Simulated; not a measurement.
A series of calculations on SiH4O3 and related structures

**1. Relaxation**

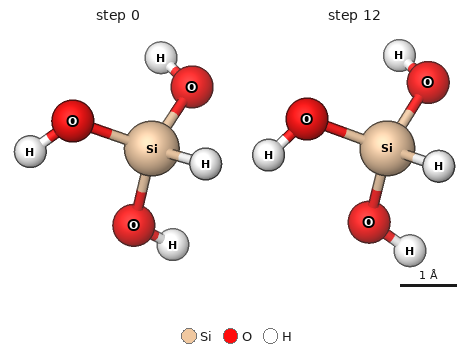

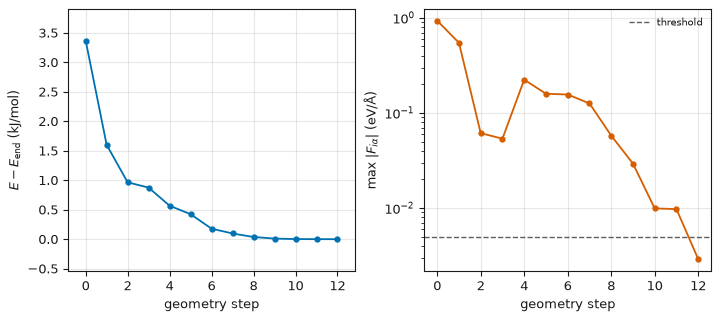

First and last geometry of a relaxation of SiH4O3, with the history of the run. Style: ball-and-stick. Shown at a tilt.

It is one of the separated products of a reaction.

These are results of RKS PBE0-D4/def2-TZVP, not measurements.

The input:
```yaml
crystal:
  periodic: [false, false, false]
  atoms:
    - {symbol: Si, position_ang: [0.083463, -0.546677, -0.993364]}
    - {symbol: O, position_ang: [-1.242385, -0.768478, -1.921743]}
    - {symbol: O, position_ang: [-0.186806, -1.031157, 0.574471]}
    - {symbol: O, position_ang: [0.522276, 1.006423, -0.889948]}
    - {symbol: H, position_ang: [1.114750, -1.398406, -1.612206]}
    - {symbol: H, position_ang: [-1.925779, -0.097098, -1.876877]}
    - {symbol: H, position_ang: [-0.613232, -1.880759, 0.696416]}
    - {symbol: H, position_ang: [0.559592, 1.385757, 0.008297]}
basis:
  gaussian: {orbitals: def2-TZVP}
hamiltonian: {xc: pbe0, dispersion: d4}
relax: {f_tol: 0.005, max_steps: 200}
```

Command:
```bash
dft run in.yaml --threads 8 --pin off --events-out ev --progress --plain --max-ram 19148MiB
```

Q: Did the run converge, and what did it change?

A: It converged. The atom that moves furthest after the best rigid fit is H8 (0.19 Å). By element the largest moves are H 0.19 Å, O 0.12 Å, Si 0.07 Å. Some distances before and after: Si1–O3 1.663 → 1.641 Å, O4–H8 0.976 → 0.958 Å, Si1–O4 1.617 → 1.633 Å. Among the angles between lasting bonds that change: O2–Si1–O4 112.8° → 109.0°, O2–Si1–O3 111.4° → 114.4°. Among other motions, groups turn about Si1–O4 by about 25°. After 12 geometry steps the energy has fallen by 3.37 kJ/mol. Largest force component: 0.93 eV/Å at the start, 0.0029 eV/Å at the end.

```json
{"step": "0", "E − E(0), kJ/mol": "0.00", "largest force component, eV/Å": "0.9327"}
{"step": "1", "E − E(0), kJ/mol": "-1.77", "largest force component, eV/Å": "0.5462"}
{"step": "2", "E − E(0), kJ/mol": "-2.40", "largest force component, eV/Å": "0.0613"}
{"step": "3", "E − E(0), kJ/mol": "-2.49", "largest force component, eV/Å": "0.0536"}
{"step": "4", "E − E(0), kJ/mol": "-2.80", "largest force component, eV/Å": "0.2238"}
{"step": "5", "E − E(0), kJ/mol": "-2.95", "largest force component, eV/Å": "0.1590"}
{"step": "6", "E − E(0), kJ/mol": "-3.19", "largest force component, eV/Å": "0.1561"}
{"step": "7", "E − E(0), kJ/mol": "-3.27", "largest force component, eV/Å": "0.1260"}
{"step": "8", "E − E(0), kJ/mol": "-3.33", "largest force component, eV/Å": "0.0578"}
{"step": "9", "E − E(0), kJ/mol": "-3.36", "largest force component, eV/Å": "0.0294"}
{"step": "10", "E − E(0), kJ/mol": "-3.37", "largest force component, eV/Å": "0.0099"}
{"step": "11", "E − E(0), kJ/mol": "-3.37", "largest force component, eV/Å": "0.0097"}
{"step": "12", "E − E(0), kJ/mol": "-3.37", "largest force component, eV/Å": "0.0029"}
```

**2. Relaxation**

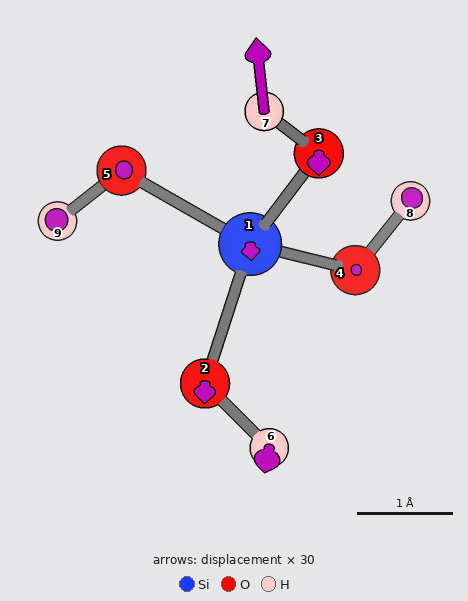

A relaxation of SiH4O4. The starting structure is drawn; purple arrows show the displacements, magnified 30 times. The two geometries are superimposed by the best rigid fit.

A ball-and-stick model, seen at a tilt.

These are results of an electronic-structure code, RKS PBE0-D4/def2-TZVP, not measurements.

Input file:
```yaml
crystal:
  periodic: [false, false, false]
  atoms:
    - {symbol: Si, position_ang: [-0.604902, -0.120926, 0.222220]}
    - {symbol: O, position_ang: [0.615498, 0.283773, 1.228739]}
    - {symbol: O, position_ang: [-0.251007, -1.254789, -0.894254]}
    - {symbol: O, position_ang: [-1.784763, -0.747030, 1.157281]}
    - {symbol: O, position_ang: [-0.990994, 1.235060, -0.596256]}
    - {symbol: H, position_ang: [0.772322, -0.304236, 1.968974]}
    - {symbol: H, position_ang: [0.250206, -0.963202, -1.657261]}
    - {symbol: H, position_ang: [-2.441991, -1.287557, 0.717021]}
    - {symbol: H, position_ang: [-0.954002, 2.058280, -0.107513]}
basis:
  gaussian: {orbitals: def2-TZVP}
hamiltonian: {xc: pbe0, dispersion: d4}
relax: {f_tol: 0.005, max_steps: 200}
```

Command:
```bash
dft run in.yaml --threads 8 --pin off --events-out ev --progress --plain --max-ram 19148MiB
```

> Describe the change and its energy.

Over 3 geometry steps the energy falls by 0.04 kJ/mol. Largest force component: 0.069 eV/Å at the start, 0.0048 eV/Å at the end. The largest move after the best rigid fit is that of H7, 0.034 Å. Largest moves by element: H 0.034 Å, O 0.011 Å, Si 0.007 Å. The run took 6 s on 8 threads of Arm Neoverse V1, on a shared host.

**3. Reaction**

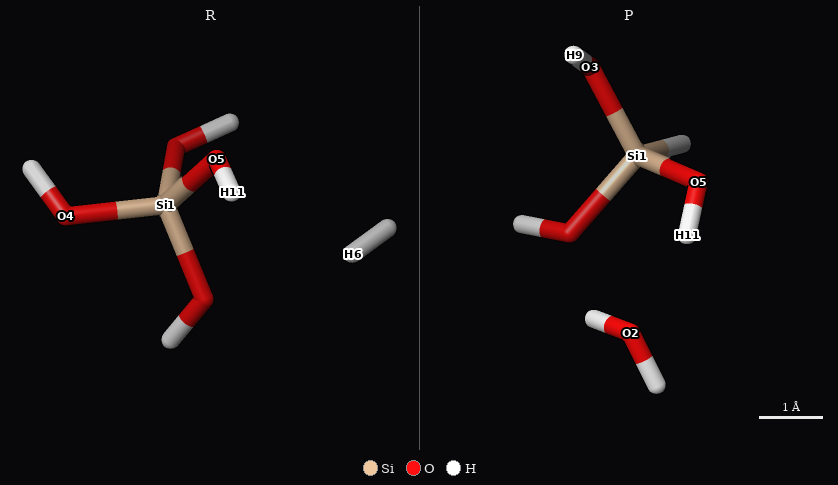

Reactant (R) and product (P) of one elementary step of SiH$_{6}$O$_{4}$. A stick model, seen from a free direction.

Stationary points at PBE0-D4/def2-TZVP, single-point energies with CCSD(T)/CBS (def2-TZVPP where no basis is named). The energies are electronic, without zero-point or thermal terms, and both ends are the minima reached downhill from the saddle, with any fragments still in contact. CCSD(T)/CBS stands for a frozen-core estimate: MP2 correlation extrapolated from def2-TZVPP and def2-QZVPP, CCSD(T) minus MP2 from the smaller set.

Question: Predict the saddle point between them and the barrier.

Answer: Counted by bonded pieces, R holds H₂ + SiH₄O₄ and P holds H₂O + SiH₄O₃. From R over the saddle to P, bonds form: H–Si (3.87 → 1.81 → 1.47 Å), H–O (2.72 → 1.09 → 0.96 Å). Bonds break: O–Si (1.63 → 1.82 → 3.45 Å), H–H (0.75 → 1.20 → 4.91 Å). The saddle has one imaginary mode, 1030i cm⁻¹. With CCSD(T)/CBS the barrier is 2.50 eV from R and 1.83 eV from P, and P lies 0.67 eV above R.

The saddle point in the same view, with dashed sticks for the bonds that form or break:

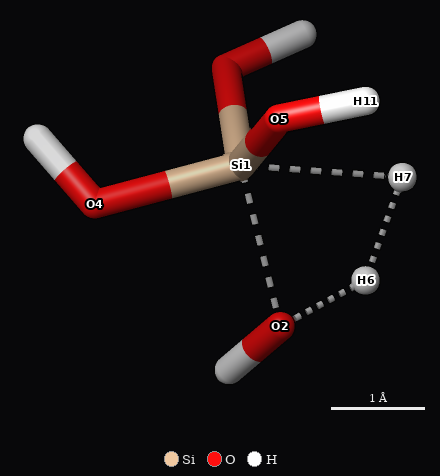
